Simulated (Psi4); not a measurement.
# RuO4 (ruthenium tetroxide): PBE/def2-TZVP (density fitting with def2-universal-jkfit, core potential, sweep point 3)

Aim: the vertical ionisation energy of RuO4 (ruthenium tetroxide) at PBE/def2-TZVP (density fitting with def2-universal-jkfit, core potential, sweep point 3), from 2 runs. 

Program for the calculation: Psi4 1.11.

4 further runs of the same task are left out: 4 that didn't finish. Runs told in other sessions of the task aren't counted.

## (1) The structure to begin with

The species is RuO4 (5 atoms), meant as a singlet with charge 0. As SMILES, `[O]=[Ru](=[O])(=[O])=[O]`. Geometry: relaxed at PBE0-D4/def2-TZVP.

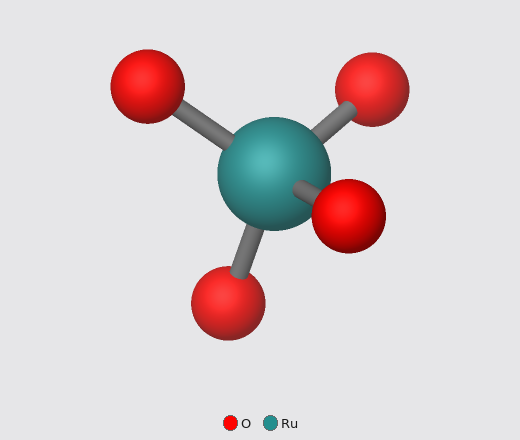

The structure, seen from a chosen angle (oxygen red, ruthenium teal).

## (2) A single-point energy at PBE/def2-TZVP (density fitting with def2-universal-jkfit, core potential, sweep point 3)

input.in reads:

```
memory 1.6 GB

molecule m {
  0 1
  O     -0.839900    -0.286700     1.406400
  Ru     0.000000     0.000000     0.000000
  O      1.399200    -0.898800    -0.003100
  O     -0.938400    -0.430700    -1.303700
  O      0.379100     1.616200    -0.099600
  units angstrom
  symmetry c1
}

set basis def2-TZVP
set puream true
set scf_type df
set dft_radial_points 99
set dft_spherical_points 590
set df_basis_scf def2-universal-jkfit

result, w = energy("pbe", return_wfn=True)
print_variables()
```

Run with:

```bash
$ psi4 -i input.in -o input.out -n 1
```

input.out:

```text
[...]
    !!!  WARNING: ECP capability is in beta. Please check occupations closely.  !!!
[...]
  Running in c1 symmetry.
[...]
  Nuclear repulsion =  237.743968234940013
[...]
  Multiplicity = 1
[...]
  Nalpha       = 24
  Nbeta        = 24
[...]
    Number of basis functions: 164
[...]
   @DF-RKS iter   1:  -392.52434360293040    2.50860e+00   1.72720e-02 ADIIS/DIIS
[...]
   @DF-RKS iter  15:  -395.68537364673830   -9.20936e-08   4.74448e-07 DIIS
[...]
    Orbital Energies [Eh]
    ---------------------
    Doubly Occupied:
       1A    -18.843340     2A    -18.843337     3A    -18.843330
       4A    -18.843318     5A     -3.123371     6A     -2.008015
       7A     -2.008011     8A     -2.008008     9A     -0.926843
      10A     -0.916653    11A     -0.916646    12A     -0.916637
      13A     -0.498606    14A     -0.498604    15A     -0.493699
      16A     -0.493697    17A     -0.493694    18A     -0.387979
      19A     -0.353851    20A     -0.353850    21A     -0.353848
      22A     -0.326437    23A     -0.326434    24A     -0.326430
[...]
  @DF-RKS Final Energy:  -395.68537364673830
   => Energetics <=
    Nuclear Repulsion Energy =            237.7439682349400130
    One-Electron Energy =               -1049.4077880879669920
    Two-Electron Energy =                 459.9477644793037143
    DFT Exchange-Correlation Energy =     -43.9693182730149772
    Empirical Dispersion Energy =           0.0000000000000000
    VV10 Nonlocal Energy =                  0.0000000000000000
    Total Energy =                       -395.6853736467382987
[...]
 Multipole Moments:
 ------------------------------------------------------------------------------------
     Multipole            Electronic (a.u.)      Nuclear  (a.u.)        Total (a.u.)
 ------------------------------------------------------------------------------------
 L = 1.  Multiply by 2.5417464519 to convert [e a0] to [Debye]
 Dipole X            :          0.0000042            0.0000000            0.0000042
 Dipole Y            :         -0.0000003            0.0000000           -0.0000003
 Dipole Z            :          0.0000314            0.0000000            0.0000314
 Magnitude           :                                                    0.0000317
[...]
```

It took 24 s on 1 thread of Intel Xeon Platinum 8259CL at 2.50GHz (Skylake/Cascade Lake), shared host; peak memory 1.3 GiB.

## (3) The doublet cation

job.in reads:

```
memory 1600 MB

molecule {
  1 2
  O     -0.839900    -0.286700     1.406400
  Ru     0.000000     0.000000     0.000000
  O      1.399200    -0.898800    -0.003100
  O     -0.938400    -0.430700    -1.303700
  O      0.379100     1.616200    -0.099600
  symmetry c1
}

set {
  basis def2-TZVP
  reference uks
  puream true
  scf_type df
  dft_radial_points 99
  dft_spherical_points 590
  df_basis_scf def2-universal-jkfit
  maxiter 100
}

energy_value = energy("pbe")
print_variables()
```

Run with:

```bash
$ psi4 -n 1 job.in job.out
```

job.out:

```text
[...]
    !!!  WARNING: ECP capability is in beta. Please check occupations closely.  !!!
[...]
  Running in c1 symmetry.
[...]
  Nuclear repulsion =  237.743968234940013
[...]
  Multiplicity = 2
[...]
  Nalpha       = 24
  Nbeta        = 23
[...]
    Number of basis functions: 164
[...]
   @DF-UKS iter   1:  -392.20791527284103    2.82503e+00   1.64237e-02 DIIS/ADIIS
[...]
   @DF-UKS iter  45:  -395.23233388665557   -9.28503e-09   9.39063e-07 DIIS
[...]
   @S^2 Observed:                7.606121865E-01
[...]
    Orbital Energies [Eh]
    ---------------------
    Alpha Occupied:
       1A    -19.137223     2A    -19.136730     3A    -19.136129
       4A    -19.135605     5A     -3.388488     6A     -2.273650
       7A     -2.273628     8A     -2.273267     9A     -1.206750
      10A     -1.197426    11A     -1.196902    12A     -1.196154
      13A     -0.772807    14A     -0.763034    15A     -0.760904
      16A     -0.760860    17A     -0.758460    18A     -0.653009
      19A     -0.631329    20A     -0.631299    21A     -0.618522
      22A     -0.616336    23A     -0.598167    24A     -0.598137
    Alpha Virtual:
      25A     -0.478021    26A     -0.465119    27A     -0.384820
[...]
  @DF-UKS Final Energy:  -395.23233388665557
   => Energetics <=
    Nuclear Repulsion Energy =            237.7439682349400130
    One-Electron Energy =               -1036.3524585600914634
    Two-Electron Energy =                 446.9515546049049135
    DFT Exchange-Correlation Energy =     -43.5753981664090162
    Empirical Dispersion Energy =           0.0000000000000000
    VV10 Nonlocal Energy =                  0.0000000000000000
    Total Energy =                       -395.2323338866555673
  UHF NO Occupations:
  HONO-2 :   22  A 1.9987357
  HONO-1 :   23  A 1.9976695
[...]
 Multipole Moments:
 ------------------------------------------------------------------------------------
     Multipole            Electronic (a.u.)      Nuclear  (a.u.)        Total (a.u.)
 ------------------------------------------------------------------------------------
 L = 1.  Multiply by 2.5417464519 to convert [e a0] to [Debye]
 Dipole X            :         -0.0041453            0.0000000           -0.0041453
 Dipole Y            :          0.0028666            0.0000000            0.0028666
 Dipole Z            :         -0.0040986            0.0000000           -0.0040986
 Magnitude           :                                                    0.0064961
[...]
```

Run time: 93 s. Hardware: 1 thread of Intel Xeon Platinum 8259CL at 2.50GHz (Skylake/Cascade Lake), shared host; peak memory 1.3 GiB.

## (4) Outcome

Level: PBE/def2-TZVP (density fitting with def2-universal-jkfit, core potential, sweep point 3).

| quantity | value |
| --- | --- |
| singlet RuO4: total energy | -395.68537 Eh |
| singlet RuO4: dipole moment | 0.00 D |
| singlet RuO4: HOMO energy | -8.88 eV |
| singlet RuO4: LUMO energy | -5.44 eV |
| singlet RuO4: HOMO–LUMO gap | 3.44 eV |
| doublet cation: total energy | -395.23233 Eh |
| doublet cation: HOMO energy (highest over α and β) | -15.93 eV |
| doublet cation: LUMO energy (lowest over α and β) | -15.79 eV |
| doublet cation: ⟨S²⟩ | 0.761 |
| vertical ionisation energy (to the doublet cation) | 12.328 eV |

The vertical ionisation energy comes to 12.33 eV (1189 kJ/mol). −ε(HOMO) before ionisation, 8.88 eV, is 3.45 eV below this ionisation energy.
